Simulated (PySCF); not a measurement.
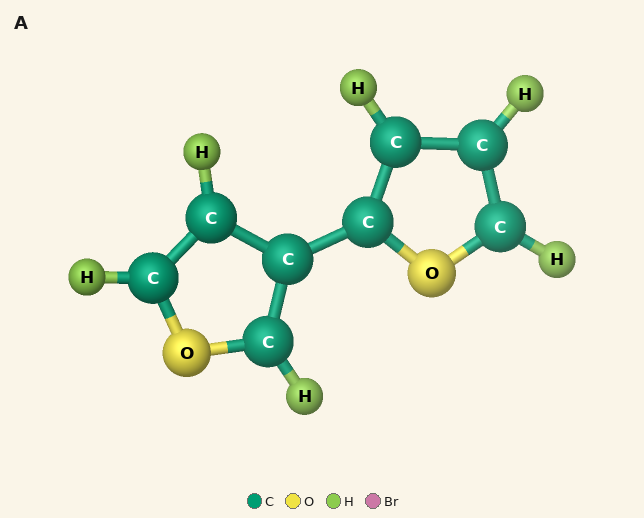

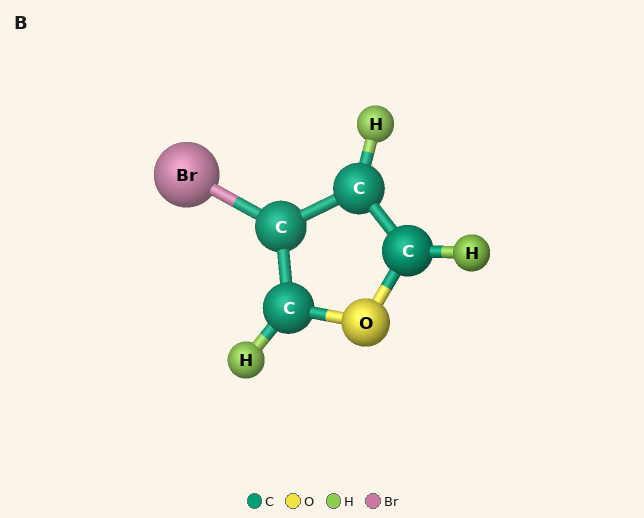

Two related species, optimised with PBE0-D3(BJ)/def2-SVP; properties computed with PySCF 2.14.0. Both: charge 0, singlet.

> What are A and B?

A is C8H6O2 (c1coc(-c2ccoc2)c1), B is C4H3BrO (Brc1ccoc1).

Compare them. With CAM-B3LYP/def2-SVPD: dipole moment (D), HOMO–LUMO gap (eV), HOMO energy (Kohn–Sham orbital) (eV), lowest vertical singlet excitation (eV), mean static polarisability (bohr³).

```tsv
quantity	A	B
dipole moment (D)	1.10	1.09
HOMO–LUMO gap (eV)	7.67	9.01
HOMO energy (Kohn–Sham orbital) (eV)	−7.20	−8.15
lowest vertical singlet excitation (eV)	5.08	5.67
mean static polarisability (bohr³)	97.8	67.7
```

Each is one conformer, and no frequency run is at hand to confirm it as a minimum.

Wall-clock times with 9 to 16 atoms in the input: PBE0-D3(BJ)/def2-SVP geometry optimisation (2 runs), 76 to 86 s each; TDDFT CAM-B3LYP/def2-SVPD (2 runs), 60 s to 1.7 min each. They ran on one thread (processor not recorded). This isn't a like-for-like benchmark.
